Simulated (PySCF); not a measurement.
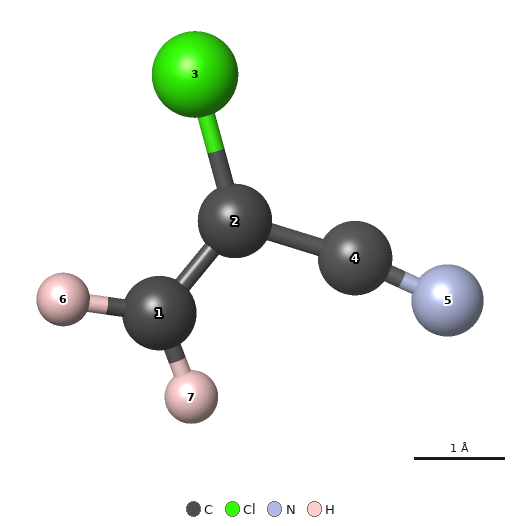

**Figure 1.** The structure (ball-and-stick view, seen on its broad side; atoms are numbered from 1 in the order of the input). Bond lengths as drawn: C–C 1.34 to 1.43 Å, C–Cl 1.71 Å, C–H 1.02 to 1.11 Å and C–N 1.14 Å.

# Run report: C3H2ClN, NMR shielding calculation

C3H2ClN, SMILES C=C(Cl)C#N, computed with GIAO B3LYP/pcSseg-1 NMR shielding, non-relativistic, gas phase (PySCF 2.14.0).

The geometry comes from this level: GFN2-xTB, MD frame at 1500 fs, 220 K. Figures and captions count atoms from 1; the log counts them from 0 in places.

Input file
```
{"job": {"kind": "nmr", "xc": "B3LYP", "basis": "pcSseg-1", "pop": false}, "charge": 0, "multiplicity": 1}
C     -2.080969    -0.687648     3.079475
C     -1.614615    -0.123399     1.959523
Cl    -1.577621     1.558697     1.653373
C     -1.174591    -1.095941     1.005717
N     -0.776524    -1.968207     0.380680
H     -2.444703    -0.070232     3.923175
H     -2.129873    -1.707976     3.131461
```

The first line tells a small driver script what to run in PySCF; the rest is the geometry in Å.

Hardware: 1 CPU thread, shared host.

Launched with:
```bash
OMP_NUM_THREADS=1 python <driver script> task.json out
```

The program's output
```
coarse grid: 7184 points
cycle   1  E = -630.3047233897  dE =  7.265e-01  |g| = 4.982e-01  |ddm| = 2.670e+00
cycle   2  E = -630.0545784905  dE =  2.501e-01  |g| = 1.173e+00  |ddm| = 1.381e+00
cycle   3  E = -630.3617072323  dE = -3.071e-01  |g| = 1.019e-01  |ddm| = 9.735e-01
cycle   4  E = -630.3632177554  dE = -1.511e-03  |g| = 6.096e-02  |ddm| = 9.917e-02
cycle   5  E = -630.3640469137  dE = -8.292e-04  |g| = 1.980e-02  |ddm| = 6.230e-02
cycle   6  E = -630.3641535464  dE = -1.066e-04  |g| = 1.108e-03  |ddm| = 1.908e-02
cycle   7  E = -630.3641537827  dE = -2.364e-07  |g| = 5.127e-04  |ddm| = 2.152e-03
final grid: 67112 points
cycle   8  E = -630.3978878676  dE = -1.210e-05  |g| = 4.002e-03  |ddm| = 1.413e-02
cycle   9  E = -630.3978845941  dE =  3.274e-06  |g| = 5.337e-03  |ddm| = 8.755e-03
cycle  10  E = -630.3978917100  dE = -7.116e-06  |g| = 1.162e-03  |ddm| = 5.865e-03
cycle  11  E = -630.3978919862  dE = -2.762e-07  |g| = 3.966e-04  |ddm| = 1.096e-03
cycle  12  E = -630.3978920181  dE = -3.195e-08  |g| = 7.186e-05  |ddm| = 3.029e-04
cycle  13  E = -630.3978920191  dE = -9.179e-10  |g| = 4.341e-05  |ddm| = 9.066e-05
cycle  14  E = -630.3978920195  dE = -4.436e-10  |g| = 1.002e-05  |ddm| = 3.869e-05
```

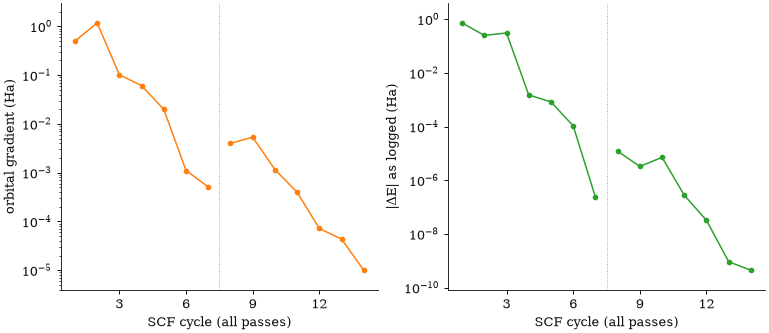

**Figure 2.** Convergence of the self-consistent field: orbital gradient and size of the energy change against the SCF cycle. The dotted line marks the change from a coarse to the final integration grid. The first 7 cycles use a coarse grid, the final grid takes over at cycle 8, and the field converges after 14 cycles in all.

```
converged SCF energy = -630.3978920195

GIAO shielding tensors (ppm)
atom      isotropic    diamagn.    paramagn.     s11        s22        s33       span
  0 C       33.750     245.979    -212.229    -96.623     57.088    140.785    237.408
  1 C       52.241     251.542    -199.300    -60.933     95.614    122.044    182.977
  2 Cl     688.252    1147.370    -459.118    471.113    626.333    967.310    496.197
  3 C       61.946     260.742    -198.796    -60.594    -47.351    293.783    354.377
  4 N      -50.893     341.717    -392.610   -200.039   -190.255    237.616    437.655
  5 H       25.139      25.957      -0.818     21.053     24.253     30.111      9.058
  6 H       25.852      29.081      -3.229     20.464     25.951     31.141     10.676
```

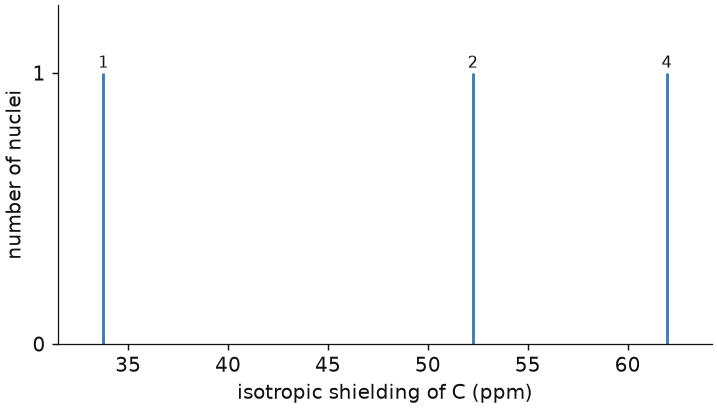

**Figure 3.** Isotropic shieldings of the carbon nuclei in this fixed geometry, labelled by atom number; shielding grows to the right, so chemical shift grows to the left. The least shielded is C1 (33.8 ppm), the most shielded C4 (61.9 ppm).

Results in brief

```tsv
quantity	value
outcome	converged
total energy	−630.397892 hartree
HOMO	−8.04 eV
LUMO	−2.13 eV
dipole moment	3.31 D
isotropic shielding, C	33.8 to 61.9 ppm
isotropic shielding, Cl	688.3 ppm
isotropic shielding, N	−50.9 ppm
isotropic shielding, H	25.1 to 25.9 ppm
wall time	4.1 s
peak memory	0.47 GiB
```

Hardware: one thread of AMD EPYC 7B13. The machine was shared with other jobs.
